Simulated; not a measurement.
# InP/GaAs: short-period superlattices, part 2 of 5

Wanted: band edges and complex bands along the stacking of InP/GaAs. The crystals are InP zinc blende(111) and GaAs zinc blende(111), on a common net of side 4.14 Å (-1.8 % and +1.8 % against typed lattice constants near PBE's). Layer spacings come from each crystal relaxed along the normal on that net, and the joins take the mean spacing. The stacks are then relaxed. The first steps treat the bulk crystals alone. r2SCAN has lattice constants of its own, so the true strain differs.

r2SCAN DFT, plane waves, PAW files (the session's first sound run).

So far, gap on path (eV): step 3 (band edges, strain -0.0176, crystal InP zinc blende(111)) 1.07.

### 4. Relaxing along the normal, strain 0.0182, crystal GaAs zinc blende(111)

System of this step: GaAs. The structure is trigonal, space group R3m (No. 160). The conventional cell has a = 4.140 Å, b = 4.140 Å, c = 9.832 Å, α = 90.00°, β = 90.00°, γ = 120.00°. Ga has 4 As at 2.46 to 2.53 Å nearest. Nearest to As lie 4 Ga at 2.46 to 2.53 Å. Farther neighbours are not listed.

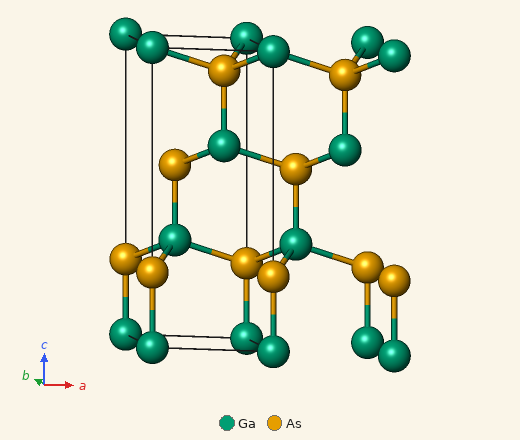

The cell of this step (gallium teal, arsenic orange). Bonds to atoms that aren't drawn are left out. 2×1×1 cells are drawn. Some periodic images of atoms are drawn too.

The crystal is held to the common net and relaxed along the normal.

Input file input.yaml:

```yaml
crystal:
  lattice:
    - [4.14, 0.0, 0.0]
    - [-2.07, 3.5853451717, 0.0]
    - [0.0, 0.0, 9.8321753694]
  atoms:
    - { symbol: Ga, position: [0.0, 0.0, 0.0] }
    - { symbol: As, position: [0.0, 0.0, 0.25] }
    - { symbol: Ga, position: [0.3333333333, 0.6666666667, 0.3333333333] }
    - { symbol: As, position: [0.3333333333, 0.6666666667, 0.5833333333] }
    - { symbol: Ga, position: [0.6666666667, 0.3333333333, 0.6666666667] }
    - { symbol: As, position: [0.6666666667, 0.3333333333, 0.9166666667] }
kpoints:
  mp_grid: { grid: [6, 6, 4] }
scf:
  occupations: { method: fixed }
  max_iter: 120
hamiltonian:
  xc: r2scan
output: {}
relax:
  f_tol: 0.01
  max_steps: 40
  cell: { fix: [a, b, angles] }
```

On the command line:

```
$ dft run input.yaml --threads 4 --pin off --max-ram 8192MiB --backend cpu --events-out ev --progress --plain --runs-dir out
```

Numbers of over 12 decimals in the logs are rounded to 6 here.

The log of the run:

```text
[...]
Crystal: 6 atoms, lattice volume = 145.942 Å³
Basis set: ecut = 500 eV, 3701 PW (Γ), exchange–correlation on 128×128×288 points (64 copies of the dense FFT grid, shifted against one another)
Bands: 51, of which v1, the nominal top of the filled ones, is band 42 counted from 1 (41 counted from 0)
Symmetry: 18 space group operations
[...]
k-points: 24 of 144 (time reversal used)
[...]
SCF iter   1: F=—  HF=-25967.061032 eV  |F-HF|=—  |Δ(HF+E_count)|=         —  Δρ=7.91e-3  dr2=3.36e-2  dr2_τ=1.01e-2  ethr=1.77e-3  ⟨swp⟩=4.8  Hψ=3742  notcnv=0  defer=146
[...]
SCF iter   8: F=-25967.078056 eV  HF=-25967.078056 eV  |F-HF|=4.00e-11  |Δ(HF+E_count)|=   5.70e-9  Δρ=1.28e-6  dr2=3.92e-9  dr2_τ=2.64e-11  ethr=1.19e-10  ⟨swp⟩=4.0  Hψ=4292  notcnv=0
SCF 1 converged in 8 iterations: F = -25967.078056 eV  dr2 = 3.92e-9
[...]
relax step   1: F+E_penalty+E_count = -25967.07805627 eV  Δ(F+E_penalty+E_count) = +0.000e0 eV  max|allowed force component| = 1.995e-1 eV/Å  Δτ_max = 0.0000 Å  P = -4.057 GPa  Ω = 145.942 Å³  fix = [a, b, alpha, beta, gamma]  reactions: a -5.347, b -5.347 GPa  (8 SCF iters, dr2 threshold 1.00e-7 eV, accepted)
Crystal: 6 atoms, lattice volume = 142.551 Å³
Basis set: ecut = 500 eV, 3641 PW (Γ), exchange–correlation on 128×128×288 points (64 copies of the dense FFT grid, shifted against one another)
[...]
SCF iter   7: F=-25967.095789 eV  HF=-25967.095789 eV  |F-HF|=1.28e-7  |Δ(HF+E_count)|=   3.41e-7  Δρ=7.73e-6  dr2=8.69e-8  dr2_τ=1.14e-9  ethr=7.14e-10  ⟨swp⟩=4.0  Hψ=4273  notcnv=0
SCF 2 converged in 7 iterations: F = -25967.095789 eV  dr2 = 8.69e-8
relax step   2: F+E_penalty+E_count = -25967.09578901 eV  Δ(F+E_penalty+E_count) = -1.773e-2 eV  max|allowed force component| = 7.303e-2 eV/Å  Δτ_max = 0.0270 Å  P = -2.783 GPa  Ω = 142.551 Å³  energy of the carried Pulay correction = +7.791e-4 eV  fix = [a, b, alpha, beta, gamma]  reactions: a -4.577, b -4.577 GPa  (7 SCF iters, dr2 threshold 6.00e-7 eV, accepted)
Crystal: 6 atoms, lattice volume = 143.631 Å³
Basis set: ecut = 500 eV, 3665 PW (Γ), exchange–correlation on 128×128×288 points (64 copies of the dense FFT grid, shifted against one another)
[...]
SCF iter   6: F=-25967.100119 eV  HF=-25967.100119 eV  |F-HF|=6.90e-9  |Δ(HF+E_count)|=   5.32e-7  Δρ=6.61e-6  dr2=6.15e-8  dr2_τ=1.12e-9  ethr=7.14e-10  ⟨swp⟩=4.0  Hψ=3985  notcnv=0
SCF 3 converged in 6 iterations: F = -25967.100119 eV  dr2 = 6.15e-8
relax step   3: F+E_penalty+E_count = -25967.10011942 eV  Δ(F+E_penalty+E_count) = -4.330e-3 eV  max|allowed force component| = 1.106e-3 eV/Å  Δτ_max = 0.0081 Å  P = -3.208 GPa  Ω = 143.631 Å³  energy of the carried Pulay correction = +5.289e-4 eV  fix = [a, b, alpha, beta, gamma]  reactions: a -4.832, b -4.832 GPa  (6 SCF iters, dr2 threshold 6.00e-7 eV, accepted)
[...]
SCF iter   6: F=-25967.099620 eV  HF=-25967.099620 eV  |F-HF|=1.46e-11  |Δ(HF+E_count)|=  3.57e-10  Δρ=2.05e-7  dr2=3.95e-11  dr2_τ=3.60e-13  ethr=1.00e-12  ⟨swp⟩=3.0  Hψ=4611  notcnv=0
SCF 4 converged in 6 iterations: F = -25967.099620 eV  dr2 = 3.95e-11
relax step   4: F+E_penalty+E_count = -25967.09961960 eV  Δ(F+E_penalty+E_count) = +4.998e-4 eV  max|allowed force component| = 1.127e-3 eV/Å  Δτ_max = 0.0000 Å  P = -3.211 GPa  Ω = 143.631 Å³  fix = [a, b, alpha, beta, gamma]  reactions: a -4.833, b -4.833 GPa  stress off target by 3.43e-2 GPa on what of the cell is left free  SCF on the basis re-selected at this cell (its energy is not comparable with the rows above)  (6 SCF iters)
[...]
SCF converged after 6 iterations
Free energy (F): -25967.099620 eV
[...]
Internal energy: -25967.099620 eV  (E = F + TS)
E sigma→0 (E₀):  -25967.099620 eV
Fermi energy:    7.311707 eV
[...]
--- Forces (eV/Å), atoms counted from 1 ---
  atom   1  Ga    -0.00000000    -0.00000000    -0.00112751
  atom   2  As     0.00000000     0.00000000     0.00112711
  atom   3  Ga     0.00000000    -0.00000000    -0.00112751
  atom   4  As    -0.00000000     0.00000000     0.00112711
  atom   5  Ga     0.00000000    -0.00000000    -0.00112751
  atom   6  As    -0.00000000     0.00000000     0.00112711
  max |Σ_I F_I| component: 1.20e-6 eV/Å
--- Stress (GPa, compression-positive) ---
       -4.833481       0.000000       0.000000
        0.000000      -4.833481       0.000000
        0.000000       0.000000       0.034283
  P = ⅓ Tr σ = -3.2109 GPa (-32.109 kbar)
--- Relaxed structure (3 steps of the walk, 3 accepted, 1 SCFs on fresh bases) ---
[...]
cell:  # Å, volume = 143.6312 Å³
    - [4.140000, 0, 0]
    - [-2.070000, 3.585345, 0]
    - [0, 0, 9.676479]
  atoms:
    - { symbol: Ga, position: [0, -1.947560480060405e-19, -0.00191904] }
    - { symbol: As, position: [0, 1.9475604800604054e-19, 0.251919] }
    - { symbol: Ga, position: [0.333333, 0.666667, 0.331414] }
    - { symbol: As, position: [0.333333, 0.666667, 0.585252] }
    - { symbol: Ga, position: [0.666667, 0.333333, 0.664748] }
    - { symbol: As, position: [0.666667, 0.333333, 0.918586] }
```

The job ended after 29 s (4 threads of Arm Neoverse V1, shared host; peak memory 0.78 GiB; 1.9 min of CPU time).

Relaxation path:

| step | energy less that of the first step (eV) | largest force component (eV/Å) | pressure (GPa) | volume (Å³) |
| --- | --- | --- | --- | --- |
| 1 | 0.0000 | 0.1995 | -4.06 | 145.94 |
| 2 | -0.0177 | 0.0730 | -2.78 | 142.55 |
| 3 | -0.0221 | 0.0011 | -3.21 | 143.63 |
| 4* | -0.0216 | 0.0011 | -3.21 | 143.63 |

Relaxation steps marked * repeat the geometry before them on a plane-wave basis chosen anew for their cell, so energy and pressure can jump there.

The run keeps the 18 symmetry operations that it works with, so distortions that break them were not tested.

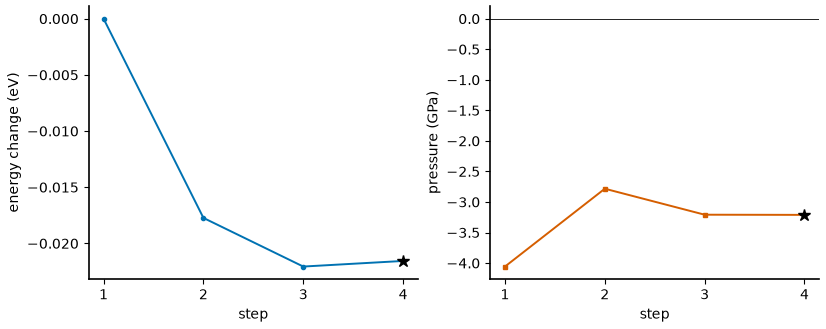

Energy and pressure along the relaxation. Stars mark steps on a basis chosen anew.

```
conventional cell, symmetrised  before  after  change
                         a (Å)   4.140  4.140  +0.0 %
                         b (Å)   4.140  4.140  +0.0 %
                         c (Å)   9.832  9.676  -1.6 %
              volume (Å³/atom)   24.32  23.94  -1.6 %
```

The atoms that moved most (Å, as changes of fractional coordinates times the final cell):

| atom | dx | dy | dz | length |
| --- | --- | --- | --- | --- |
| As6 | 0.000 | 0.000 | 0.019 | 0.019 |
| Ga1 | 0.000 | 0.000 | -0.019 | 0.019 |
| Ga3 | 0.000 | 0.000 | -0.019 | 0.019 |
| As4 | 0.000 | 0.000 | 0.019 | 0.019 |
| Ga5 | 0.000 | 0.000 | -0.019 | 0.019 |
| As2 | 0.000 | 0.000 | 0.019 | 0.019 |

Final coordinates:

```cif
data_structure
_symmetry_space_group_name_H-M 'P 1'
_symmetry_Int_Tables_number 1
_cell_length_a 4.1400
_cell_length_b 4.1400
_cell_length_c 9.6765
_cell_angle_alpha 90.000
_cell_angle_beta 90.000
_cell_angle_gamma 120.000
_cell_volume 143.63
loop_
_atom_site_label
_atom_site_type_symbol
_atom_site_fract_x
_atom_site_fract_y
_atom_site_fract_z
_atom_site_occupancy
Ga1 Ga 0.00000 0.00000 0.99808 1
As2 As 0.00000 0.00000 0.25192 1
Ga3 Ga 0.33333 0.66667 0.33141 1
As4 As 0.33333 0.66667 0.58525 1
Ga5 Ga 0.66667 0.33333 0.66475 1
As6 As 0.66667 0.33333 0.91859 1
```

Numbers from this step:

| Quantity | Value |
| --- | --- |
| free energy | -25967.0996 eV |
| Fermi energy | 7.312 eV |
| pressure | -3.211 GPa |

The relaxation ends with a largest force component of 0.0011 eV/Å.

### 5. The bulk crystal and its band edges, strain 0.0182, crystal GaAs zinc blende(111)

The band edges of the next crystal.

Input file input.yaml:

```yaml
crystal:
  lattice:
    - [4.14, 0.0, 0.0]
    - [-2.07, 3.5853451717, 0.0]
    - [0.0, 0.0, 9.6764786734]
  atoms:
    - { symbol: Ga, position: [0.0, 0.0, -0.0019190369] }
    - { symbol: As, position: [0.0, 0.0, 0.2519190369] }
    - { symbol: Ga, position: [0.3333333333, 0.6666666667, 0.3314142964] }
    - { symbol: As, position: [0.3333333333, 0.6666666667, 0.5852523703] }
    - { symbol: Ga, position: [0.6666666667, 0.3333333333, 0.6647476297] }
    - { symbol: As, position: [0.6666666667, 0.3333333333, 0.9185857036] }
kpoints:
  mp_grid: { grid: [8, 8, 4] }
  band_path: { path: [VBM, CBM], npoints: 24 }
scf:
  occupations: { method: fixed }
  max_iter: 120
hamiltonian:
  xc: r2scan
output:
  eigenvalues: true
checkpoint:
  write: GaAs.run
  compress: false
  write_wavefunctions: false
```

The log of the run:

```text
[...]
Crystal: 6 atoms, lattice volume = 143.631 Å³
Basis set: ecut = 500 eV, 3665 PW (Γ), exchange–correlation on 128×128×288 points (64 copies of the dense FFT grid, shifted against one another)
Bands: 51, of which v1, the nominal top of the filled ones, is band 42 counted from 1 (41 counted from 0)
Symmetry: 18 space group operations
[...]
k-points: 35 of 256 (time reversal used)
[...]
SCF iter   1: F=—  HF=-25967.103012 eV  |F-HF|=—  |Δ(HF+E_count)|=         —  Δρ=7.87e-3  dr2=3.31e-2  dr2_τ=1.05e-2  ethr=1.77e-3  ⟨swp⟩=4.8  Hψ=5476  notcnv=0  defer=219
[...]
SCF iter   8: F=-25967.121400 eV  HF=-25967.121400 eV  |F-HF|=3.09e-10  |Δ(HF+E_count)|=   8.42e-9  Δρ=1.24e-6  dr2=3.67e-9  dr2_τ=2.51e-11  ethr=1.19e-10  ⟨swp⟩=8.9  Hψ=7172  notcnv=0
SCF 1 converged in 8 iterations: F = -25967.121400 eV  dr2 = 3.67e-9
[...]
SCF converged after 8 iterations
Free energy (F): -25967.121400 eV
[...]
Internal energy: -25967.121400 eV  (E = F + TS)
E sigma→0 (E₀):  -25967.121400 eV
Fermi energy:    7.309437 eV
[...]
--- Band table (eV; the first three rows and the last of 35) ---
  k-point 0: bands = [... 38 lower, 6.0923, 7.0773, 7.0773, 7.3094, 7.7144, 8.1863, 8.1863, 11.0443, ... 5 higher]
  k-point 1: bands = [... 38 lower, 6.3551, 6.3551, 6.9559, 6.9559, 7.9995, 8.4594, 8.4642, 11.2267, ... 5 higher]
  k-point 2: bands = [... 38 lower, 6.6712, 6.6712, 6.6712, 6.6712, 7.9349, 8.6812, 8.6812, 11.6308, ... 5 higher]
  k-point 34: bands = [... 38 lower, 4.1494, 4.6661, 4.6661, 5.4065, 10.6729, 11.3568, 11.3568, 11.9173, ... 5 higher]
```

The job ended after 52 s (4 threads; peak memory 0.82 GiB; 3.4 min of CPU time).

This step gave:

| Item | Value |
| --- | --- |
| free energy | -25967.1214 eV |
| Fermi energy | 7.309 eV |
| gap on the k-mesh | 0.4050 eV |
| gap on path | 0.3893 eV, by band count; negative where bands overlap |
| edge places on path | 0, 0.04353 1/A along the path |

Electronic bands along the path, in eV, zero at the Fermi level (highest filled level under fixed occupations); v1 is the highest filled band, c1 the lowest empty one:

| point | v4 | v3 | v2 | v1 | c1 | c2 | c3 | c4 |
| --- | --- | --- | --- | --- | --- | --- | --- | --- |
| VBM | -1.18 | -0.43 | -0.25 | 0.02 | 0.57 | 0.94 | 0.94 | 3.74 |
| CBM | -1.22 | -0.23 | -0.23 | 0.00 | 0.41 | 0.88 | 0.88 | 3.73 |

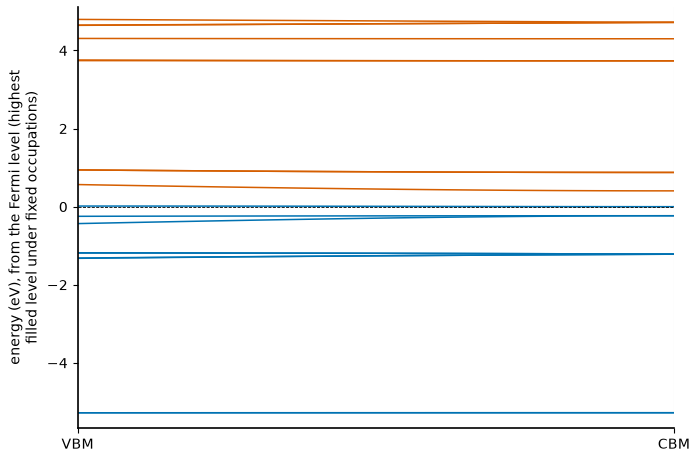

Electronic bands along the path; lines of filled and empty bands in two colours.

The searched edges give 0.389 eV, against 0.405 eV on the mesh.

[end of part 2 of 5]

[Logs are printed without paths, hosts, clocks, repeated set-up lines and the standing remarks that a program may print on its own settings, such as how far it seeks lower states.]

[Hosts, paths, dates, database ids (printed as entryN), source tags and the programs' standing remarks are cut or masked in the printed files.]
